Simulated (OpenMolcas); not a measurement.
# PNH$_{4}$ (charge +1): single-point calculation (part 1 of 2)

System: PNH$_{4}$, charge +1, multiplicity 2.
Method: MRCI/STO-3G (OpenMolcas 26.06).

The geometry is that of the parent species in another charge or spin state. The geometry comes from this level: GFN2-xTB.

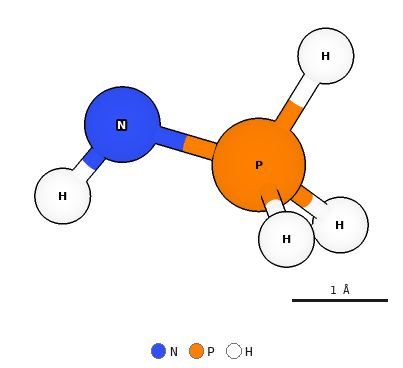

*The input geometry (ball-and-stick view, seen at a tilt).*

Bond lengths as drawn: H–N 1.01 Å, H–P 1.38 to 1.40 Å and N–P 1.54 Å.

**The input**
```
* H4NP MRCI

&GATEWAY
 BasLib = $CurrDir
 BasisSet
 N.STO-3G....
 N1 0.614450 -0.712610 0.868100 angstrom
 End of Basis
 BasisSet
 P.STO-3G....
 P2 -0.156770 0.225050 -0.081540 angstrom
 End of Basis
 BasisSet
 H.STO-3G....
 H3 1.035260 -1.519270 0.433750 angstrom
 H4 -1.299680 -0.179570 -0.781270 angstrom
 H5 0.465280 0.930830 -1.118320 angstrom
 H6 -0.658550 1.255570 0.679280 angstrom
 End of Basis

&SEWARD

&RASSCF
 FileOrb = $CurrDir/step2.RasOrb
 Spin = 2
 Nactel = 3 0 0
 Inactive = 11
 Ras2 = 3
 OrbListing = Nothing
 OrbAppear = Compact

&MOTRA
 LumOrb
 Frozen = 6

&GUGA
 Electrons = 13
 Spin = 2
 Inactive = 5
 Active = 3
 CIAll = 1

&MRCI
 SDCI
```

Machine: 1 thread of Arm Neoverse V1, 112 GiB of memory available, shared host.

Launch command:
```bash
export MOLCAS_MEM=1860
pymolcas step5.inp > step5.log
```

**Log**
```
--- Start Module: gateway ---

                                              &GATEWAY

                       available to each process: 1.9 GB of memory, 1 thread

 Basis Set     1 Label: N.STO-3G....
 Basis set is read from library:.
 basistype.tbl is not found

 Basis Set     2 Label: P.STO-3G....
 Basis set is read from library:.
 basistype.tbl is not found

 Basis Set     3 Label: H.STO-3G....
 Basis set is read from library:.
 basistype.tbl is not found

++    Symmetry information:
      ---------------------

                    Character Table for C1

                             E
                    a        1  x, y, xy, Rz, z, xz, Ry, yz, Rx, I
--

++    Basis set information:
      ----------------------

      Basis set label: N.STO-3G.........

      Electronic valence basis set:
      ------------------
      Associated Effective Charge   7.000000 au
      Associated Actual Charge      7.000000 au
      Nuclear Model: Point charge

      Shell  nPrim  nBasis  Cartesian Spherical Contaminant
         s       6       2        X
         p       3       1        X

      Basis set label: P.STO-3G.........

      Electronic valence basis set:
      ------------------
      Associated Effective Charge  15.000000 au
      Associated Actual Charge     15.000000 au
      Nuclear Model: Point charge

      Shell  nPrim  nBasis  Cartesian Spherical Contaminant
         s       9       3        X
         p       6       2        X

      Basis set label: H.STO-3G.........

      Electronic valence basis set:
      ------------------
      Associated Effective Charge   1.000000 au
      Associated Actual Charge      1.000000 au
      Nuclear Model: Point charge

      Shell  nPrim  nBasis  Cartesian Spherical Contaminant
         s       3       1        X
--

++    Molecular structure info:
      -------------------------

                    ************************************************
                    **** Cartesian Coordinates / bohr, angstrom ****
                    ************************************************

     Center  Label                x              y              z                     x              y              z
        1      N1               1.161142      -1.346638       1.640471              0.614450      -0.712610       0.868100
        2      P2              -0.296252       0.425283      -0.154088             -0.156770       0.225050      -0.081540
        3      H3               1.956358      -2.871004       0.819669              1.035260      -1.519270       0.433750
        4      H4              -2.456039      -0.339338      -1.476386             -1.299680      -0.179570      -0.781270
        5      H5               0.879252       1.759014      -2.113319              0.465280       0.930830      -1.118320
        6      H6              -1.244479       2.372683       1.283653             -0.658550       1.255570       0.679280

                    ***************************************
                    *    InterNuclear Distances / bohr    *
                    ***************************************

               1 N1            2 P2            3 H3            4 H4            5 H5            6 H6
    1 N1       0.000000
    2 P2       2.912756        0.000000
    3 H3       1.905198        4.109497        0.000000
    4 H4       4.879903        2.645335        5.581259        0.000000
    5 H5       4.880110        2.645606        5.585664        3.991607        0.000000
    6 H6       4.443837        2.599731        6.160917        4.054720        4.052930        0.000000

                    *******************************************
                    *    InterNuclear Distances / angstrom    *
                    *******************************************

               1 N1            2 P2            3 H3            4 H4            5 H5            6 H6
    1 N1       0.000000
    2 P2       1.541364        0.000000
    3 H3       1.008187        2.174652        0.000000
    4 H4       2.582334        1.399851        2.953475        0.000000
    5 H5       2.582443        1.399994        2.955806        2.112268        0.000000
    6 H6       2.351577        1.375719        3.260217        2.145666        2.144718        0.000000

                    **************************************
                    *    Valence Bond Angles / degree    *
                    **************************************
                          Atom centers                 Phi
                      2 P2       1 N1       3 H3       115.48
                      1 N1       2 P2       4 H4       122.73
                      1 N1       2 P2       5 H5       122.73
                      1 N1       2 P2       6 H6       107.31
                      4 H4       2 P2       5 H5        97.95
                      4 H4       2 P2       6 H6       101.25
                      5 H5       2 P2       6 H6       101.19

           ***************************************************************
           *              Valence Dihedral Angles / degree               *
           ***************************************************************
                    Atom centers                       Phi1     Phi2     Theta
           3 H3       1 N1       2 P2       4 H4        115.48   122.73    63.54
           3 H3       1 N1       2 P2       5 H5        115.48   122.73   -63.94
           3 H3       1 N1       2 P2       6 H6        115.48   107.31   179.85
--

            Nuclear Potential Energy             66.19100952 au

--- Stop Module: gateway /rc=_RC_ALL_IS_WELL_ ---

--- Start Module: seward ---

                                              &SEWARD

                       available to each process: 1.9 GB of memory, 1 thread

               SEWARD will generate:
                  Multipole Moment integrals up to order  2
                  Kinetic Energy integrals
                  Nuclear Attraction integrals (point charge)
                  One-Electron Hamiltonian integrals
                  Velocity integrals
                  Orbital angular momentum around (  0.1268  -0.0970   0.3408 )
                  Velocity quadrupole around (  0.1268  -0.0970   0.3408 )
                  Two-Electron Repulsion integrals

                   Integrals are discarded if absolute value <: 1.00E-14
                   Integral cutoff threshold is set to       <: 1.00E-16

            Nuclear Potential Energy             66.19100952 au

      Basis set specifications :
      Symmetry species         a
      Basis functions           18

--- Stop Module: seward /rc=_RC_ALL_IS_WELL_ ---

--- Start Module: rasscf ---

                                              &RASSCF

                       available to each process: 1.9 GB of memory, 1 thread

      Header of the ONEINT file:
      --------------------------

      OrdInt status: non-squared

      Cartesian coordinates in angstrom:
      -----------------------------------------------------
      No.  Label        X            Y            Z
      -----------------------------------------------------
       1   N1         0.61445000  -0.71261000   0.86810000
       2   P2        -0.15677000   0.22505000  -0.08154000
       3   H3         1.03526000  -1.51927000   0.43375000
       4   H4        -1.29968000  -0.17957000  -0.78127000
       5   H5         0.46528000   0.93083000  -1.11832000
       6   H6        -0.65855000   1.25557000   0.67928000
      -----------------------------------------------------
      Nuclear repulsion energy =   66.19100952

++    Wave function specifications:
      -----------------------------

      Number of closed shell electrons          22
      Number of electrons in active shells       3
      Max number of holes in RAS1 space          0
      Max nr of electrons in RAS3 space          0
      Number of inactive orbitals               11
      Number of active orbitals                  3
      Number of secondary orbitals               4
      Spin quantum number                      0.5
      State symmetry                             1
--

++    Orbital specifications:
      -----------------------

      Symmetry species                           1
                                                 a
      Frozen orbitals                            0
      Inactive orbitals                         11
      Active orbitals                            3
      RAS1 orbitals                              0
      RAS2 orbitals                              3
      RAS3 orbitals                              0
      Secondary orbitals                         4
      Deleted orbitals                           0
      Number of basis functions                 18
--

++    CI expansion specifications:
      ----------------------------

      Number of CSFs                             8
      Number of determinants                     9
      Number of root(s) required                 1
      Root chosen for geometry opt.              1
      CI root used                               1

      highest root included in the CI            1
      max. size of the explicit Hamiltonian      8
--

++    Optimization specifications:
      ----------------------------

      RASSCF algorithm: Conventional
      Maximum number of macro iterations       200
      Maximum number of SX iterations          100
      Threshold for RASSCF energy            1.000E-08
      Threshold for max MO rotation          1.000E-01
      Threshold for max BLB element          1.000E-04
      Level shift parameter                  5.000E-01
      Make Quasi-Newton update
--

      The MO-coefficients are taken from the file:
      step2.RasOrb
      Title: RASSCF average (pseudo-natural) orbitals

      Total molecular charge    1.00

      ************************************************************************************************************************
      *                                            Wave function control section                                             *
      ************************************************************************************************************************

                                         RASSCF iterations: Energy and convergence statistics
                                         ----------------------------------------------------

          iter iter root      energy       change     param      element    value   shift minimum  type update hh:mm:ss
 Nr of preliminary CI iterations:   1
        1   1    3    1  -392.68182782    0.00E+00  -9.92E-07    7  14 1  4.79E-07   0.18   0.00    SX    NO    0:00:00
        2   1    2    1  -392.68182782   -2.27E-12   4.83E-07   12  17 1 -1.87E-07   0.18   0.00    SX    NO    0:00:00
        3   1    2    1  -392.68182782    1.71E-13   3.10E-07   11  13 1 -1.20E-07   0.18   0.00    SX    NO    0:00:00
        4   1    2    1  -392.68182782    1.71E-13  -2.21E-07   11  13 1 -1.09E-07   0.18   0.00    SX    NO    0:00:00
      Convergence after  4 iterations
        5   1    2    1  -392.68182782    0.00E+00  -2.21E-07   11  13 1 -9.92E-08   0.18   0.00    SX    NO    0:00:00

      ************************************************************************************************************************
                                                      Wave function printout:
                       occupation of active orbitals, and spin coupling of open shells (u,d: Spin up or down)
      ************************************************************************************************************************

      Note: transformation to natural orbitals
      has been made, which may change the order of the CSFs.

      printout of CI-coefficients larger than  0.05 for root  1
      energy=    -392.681828
      conf/sym  111     Coeff  Weight
             1  2u0   0.99506 0.99014
             8  0u2   0.08824 0.00779

      Natural orbitals and occupation numbers for root  1
      sym 1:   1.982355   1.000000   0.017645

      ************************************************************************************************************************
      *                                                    Final results                                                     *
      ************************************************************************************************************************

++    Final optimization conditions:
      ------------------------------

      Average CI energy                            -392.68182782
      RASSCF energy for state  1                   -392.68182782
      Super-CI energy                                -0.00000000
      RASSCF energy change                            0.00000000
      Max change in MO coefficients              -2.819E-07
      Max non-diagonal density matrix element    -2.214E-07
      Maximum BLB matrix element                 -9.919E-08
      (orbital pair  11,  13 in symmetry   1)
      Norm of electronic gradient            1.642E-07
--

      Final state energy(ies):
      ------------------------

::    RASSCF root number  1 Total energy:   -392.68182782
      Von Neumann Entropy (Root   1) =  0.57288

      Mulliken population analysis for root number:  1
      -----------------------------------------------

++    Molecular charges:
      ------------------

      Mulliken charges per centre
      ---------------------------

                N1      P2      H3      H4      H5      H6
      Total    7.3396 14.1244  0.7401  0.9256  0.9254  0.9449

      N-E     -0.3396  0.8756  0.2599  0.0744  0.0746  0.0551

      Total electronic charge=   25.000000

      Total            charge=    1.000000
--

      Expectation values of various properties for root number:  1
      -----------------------------------------------------------

++    Molecular properties:
      ---------------------

      Charge (e):
                      =    1.0000
      Dipole Moment (debye):
      Origin of the operator (angstrom)=    0.0671   -0.0514    0.1803
                   X= -7.7176E-01               Y=  3.4093E-01               Z= -2.8881E+00           Total=  3.0089E+00
      Center of Charge (angstrom)
                     X=   -0.09360230               Y=    0.01962765               Z=   -0.42096244
      Quadrupole Moment (debye*angstrom):
      Origin of the operator (angstrom)=    0.0671   -0.0514    0.1803
                  XX= -1.4892E+01              XY= -1.4463E+00              XZ= -4.3529E-01              YY= -1.3360E+01
                  YZ=  1.1780E-01              ZZ= -1.7569E+01
      In traceless form (debye*angstrom)
                  XX=  5.7297E-01              XY= -2.1694E+00              XZ= -6.5293E-01              YY=  2.8700E+00
                  YZ=  1.7670E-01              ZZ= -3.4429E+00
--

      Mulliken spin population analysis for root number:  1
      ---------------------------------------------------

++    Molecular charges:
      ------------------

      Mulliken spin population per centre
      ---------------------------

                N1      P2      H3      H4      H5      H6
      Total    0.9989 -0.0439  0.0002  0.0223  0.0225 -0.0000

      Total electronic spin=    1.000000
--

      Average orbitals are written to the RASORB file
      Natural orbitals for root   1 are written to the RASORB.1 file
      Spin density orbitals for root   1 are written to the SPDORB.1 file

--- Stop Module: rasscf /rc=_RC_ALL_IS_WELL_ ---

--- Start Module: motra ---

                                               &MOTRA

                       available to each process: 1.9 GB of memory, 1 thread

      *** WARNING: Default frozen orbitals is overwritten by user input.
      *** Default values:   6

      Header of the integral files:

      Header of MO coefficients source file:
      * RASSCF average (pseudo-natural) orbitals

      Cartesian coordinates in angstrom:
      -----------------------------------------------------
      No.  Label        X            Y            Z
      -----------------------------------------------------
       1   N1         0.61445000  -0.71261000   0.86810000
       2   P2        -0.15677000   0.22505000  -0.08154000
       3   H3         1.03526000  -1.51927000   0.43375000
       4   H4        -1.29968000  -0.17957000  -0.78127000
       5   H5         0.46528000   0.93083000  -1.11832000
       6   H6        -0.65855000   1.25557000   0.67928000
      -----------------------------------------------------
      Nuclear repulsion energy =   66.19100952

      Orbital specifications:
      -----------------------

      Symmetry species:              1
      Number of basis functions:    18
      Frozen orbitals:               6
      Deleted orbitals:              0
      Number of orbitals used:      12
```

Time and hardware: the OpenMolcas run behind this (6 atoms in its input) took 2 s (wall time) on one thread of Arm Neoverse V1. The machine was shared, so the time is rough.
